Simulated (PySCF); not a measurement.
C$_{3}$F$_{4}$O (SMILES O=C(F)C(F)=C(F)F)

Input

```
{"job": {"kind": "nmr", "xc": "PBE0", "basis": "pcSseg-1"}, "charge": 0, "multiplicity": 1}
O      2.244010    -0.566126     0.662629
C      1.308284     0.018044     0.253996
F      1.419878     1.288252    -0.201537
C     -0.086166    -0.455264     0.151337
F     -0.282163    -1.706683     0.585710
C     -1.140227     0.229572    -0.320003
F     -2.357202    -0.253533    -0.383057
F     -1.097356     1.455150    -0.773641
```

Launched as:

```sh
OMP_NUM_THREADS=1 python probes_run.py task.json out
```

Geometry: GFN2-xTB.

Computed with PBE0/pcSseg-1, SCF density, gas phase, non-relativistic (PySCF 2.14.0).

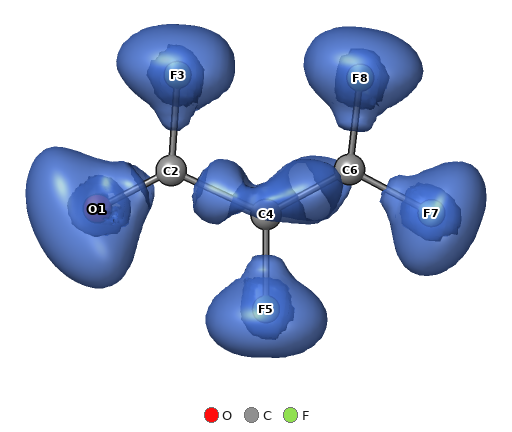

Figure 1. Isosurface of the ELF at 0.75 (blue), seen across its widest extent. Core shells and regions of very low density are left out.

Q: Describe the localisation domains.

A: At this value the surface marks out one region between bonded C–C atoms (shared pairs), four regions on F in which the atom's valence shell and bonds are merged and one region on O in which the atom's valence shell and bonds are merged.


C–O (1.18 Å): the ELF peaks at about 0.85 between the atoms (a short, multiple covalent bond). C–F (1.31 Å): the ELF peaks at about 0.85 between the atoms; a polar covalent bond.

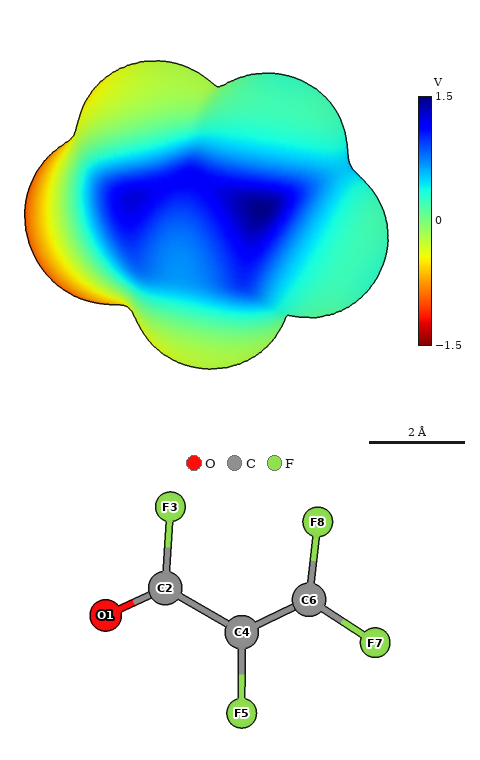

Figure 2. The electrostatic potential painted on the density surface at 0.001 e/bohr³, seen at a tilt; the colour scale runs from red (negative) to blue (positive). The bare structure is drawn below in the same view.

Q: Which sites attract a positive test charge, and which a negative one?

A: A positive charge is drawn to the negative regions and a negative charge to the positive ones. The most negative region (about −1.1 V) lies over O1, the most positive (about +1.4 V) over the π face of C6. O1 is a likely acceptor of a hydrogen bond.

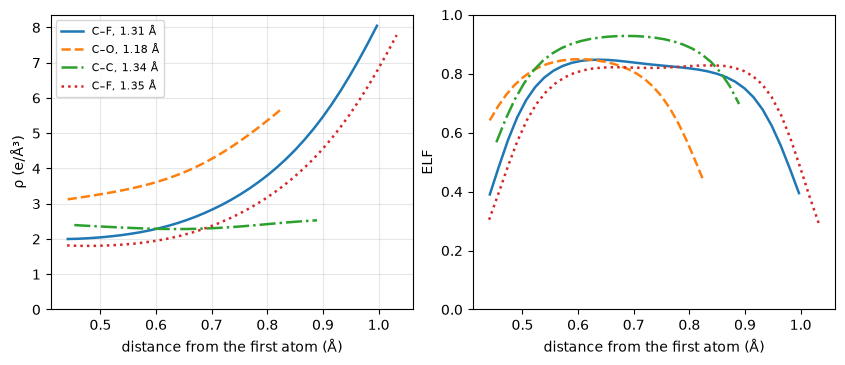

Figure 3. Electron density and ELF along straight lines between neighbouring atoms. The curves leave out the atomic cores.

Q: What can be read from the curves?

A: C–F (1.31 Å): ρ is about 2.5 e/Å³ halfway; the ELF peaks at about 0.85 between the atoms: a shared but strongly polarised pair.
C–O (1.18 Å): ρ at the midpoint is about 3.6 e/Å³; the ELF peaks at about 0.85 between the atoms: a short, multiple covalent bond.
C–C (1.34 Å): the density is about 2.3 e/Å³ at the midpoint; the ELF peaks at about 0.95 between the atoms: a multiple bond.
C–F (1.35 Å): the density is about 2.2 e/Å³ at the midpoint, with its minimum of 1.8 e/Å³ about 0.5 Å from C; the ELF peaks at about 0.85 between the atoms (a shared but strongly polarised pair).

The PBE0/pcSseg-1 NMR shielding run behind this (8 atoms in its input) took 35 s of wall time on one thread (processor not recorded).
